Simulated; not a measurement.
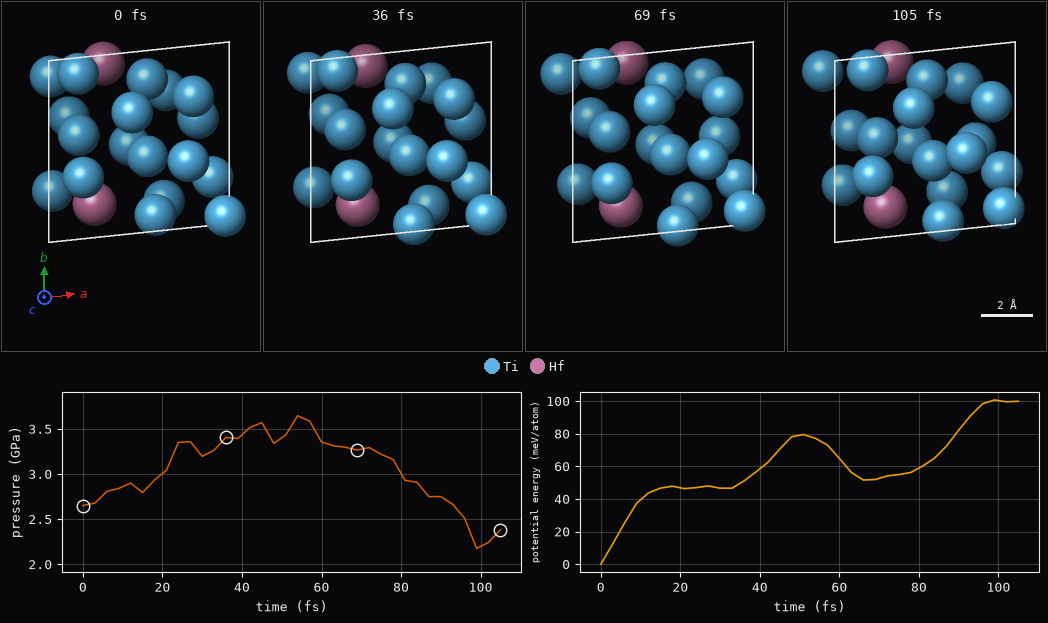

Molecular dynamics of an amorphous cell of composition HfTi₉ (20 atoms in the cell), 105 fs long. Frames and the history of the run. The picture is a spheres-only view of the simulation cell, seen along the c axis.

These are results of DFT PBE, scalar-relativistic, plane waves, PAW, not measurements. Settings: plane-wave cutoff 420 eV; k-point mesh 1 × 1 × 1; Fermi-Dirac smearing 0.25 eV; volume 1.05 times that of the reference cell; set temperature 2900 K; time step 3 fs.

Describe the run.

Over the second half the temperature averages 2855 K (spread ±348 K). The potential energy in the second half lies on average 72.8 meV per atom above the first frame. The mean pressure there is 3.0 GPa. Root-mean-square distances from the starting positions over the second half, with the common drift of all atoms taken out: Ti 0.52 Å, Hf 0.20 Å. The run lasts only 105 fs, too short to tell vibration from diffusion.

Limits of the set-up: the k-point mesh may be coarse for a cell with partly filled bands; the periodic images lie only 7.2 Å apart, so the values are limited by the cell's size.

Timing: the PBE dynamics run behind this (20 atoms in its input) took 4.4 min of wall time on 2 threads of Intel Xeon Platinum 8175M (Skylake/Cascade Lake), with a peak memory of 0.82 GiB. The host was shared, so the time is rough. The program was a development build.
